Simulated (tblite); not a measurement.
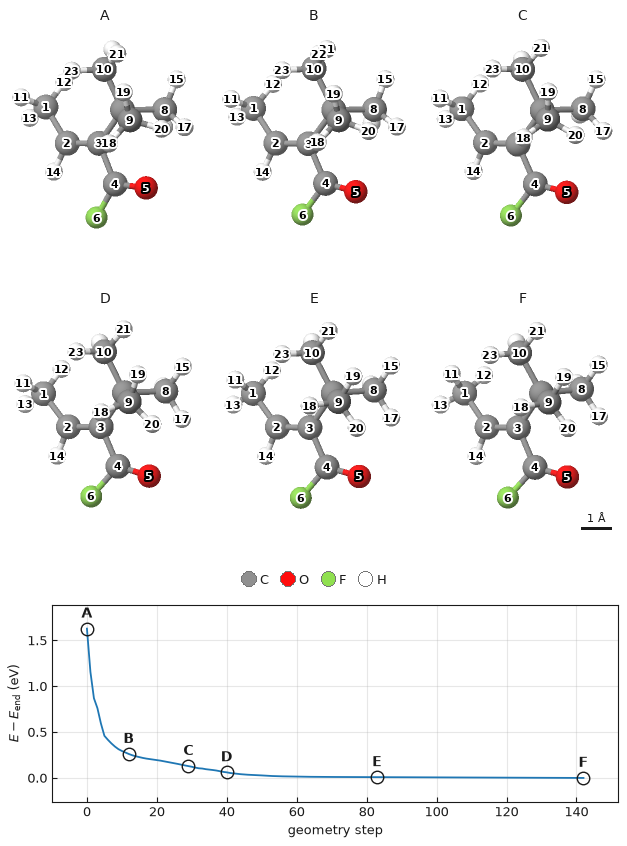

Frames of a relaxation of C$_{8}$H$_{13}$FO, marked on the history of the run. Style: ball-and-stick. Shown at a tilt.

These are results of GFN2-xTB geometry optimisation, gas phase (tblite), not measurements. 

Question: Describe the path.

Answer: The largest move after the best rigid fit is that of an H atom, 0.92 Å. Largest moves by element: H 0.92 Å, O 0.41 Å, F 0.30 Å, C 0.23 Å. Some distances before and after: C–C 1.455 → 1.527 Å, C–O 1.250 → 1.186 Å, C–C 1.282 → 1.344 Å, C–H 1.150 → 1.088 Å. Bond angles that change, for instance: C–C–O 121.1° → 130.7°, C–C–F 121.3° → 112.5°, C–C–C 102.6° → 109.8°. Among other motions, groups turn about C–C by about 45°, C–C by about 40°, C–C by about 30°. After 142 geometry steps the energy has fallen by 1.629 eV. From step 0 to 12: an H atom moves most (0.30 Å), energy −1.368 eV. From step 12 to 29: an H atom moves most (0.34 Å), energy −0.131 eV. From step 29 to 40: an H atom moves most (0.40 Å), energy −0.069 eV. From step 40 to 83: H atoms move most (0.24 Å), energy −0.053 eV. From step 83 to 142: H atoms move most (0.34 Å), energy −0.008 eV.

```json
{"step": "0", "E − E(0), eV": "0.0000"}
{"step": "1", "E − E(0), eV": "-0.4721"}
{"step": "2", "E − E(0), eV": "-0.7590"}
{"step": "3", "E − E(0), eV": "-0.8674"}
{"step": "4", "E − E(0), eV": "-1.0344"}
{"step": "5", "E − E(0), eV": "-1.1692"}
{"step": "6", "E − E(0), eV": "-1.2128"}
{"step": "7", "E − E(0), eV": "-1.2520"}
{"step": "8", "E − E(0), eV": "-1.2861"}
{"step": "9", "E − E(0), eV": "-1.3145"}
{"step": "10", "E − E(0), eV": "-1.3345"}
{"step": "17", "E − E(0), eV": "-1.4176"}
{"step": "24", "E − E(0), eV": "-1.4598"}
{"step": "31", "E − E(0), eV": "-1.5160"}
{"step": "38", "E − E(0), eV": "-1.5548"}
{"step": "45", "E − E(0), eV": "-1.5911"}
{"step": "52", "E − E(0), eV": "-1.6058"}
{"step": "59", "E − E(0), eV": "-1.6135"}
{"step": "66", "E − E(0), eV": "-1.6171"}
{"step": "73", "E − E(0), eV": "-1.6187"}
{"step": "79", "E − E(0), eV": "-1.6205"}
{"step": "86", "E − E(0), eV": "-1.6214"}
{"step": "93", "E − E(0), eV": "-1.6224"}
{"step": "100", "E − E(0), eV": "-1.6227"}
{"step": "107", "E − E(0), eV": "-1.6231"}
{"step": "114", "E − E(0), eV": "-1.6239"}
{"step": "121", "E − E(0), eV": "-1.6253"}
{"step": "128", "E − E(0), eV": "-1.6273"}
{"step": "135", "E − E(0), eV": "-1.6284"}
{"step": "142", "E − E(0), eV": "-1.6287"}
```
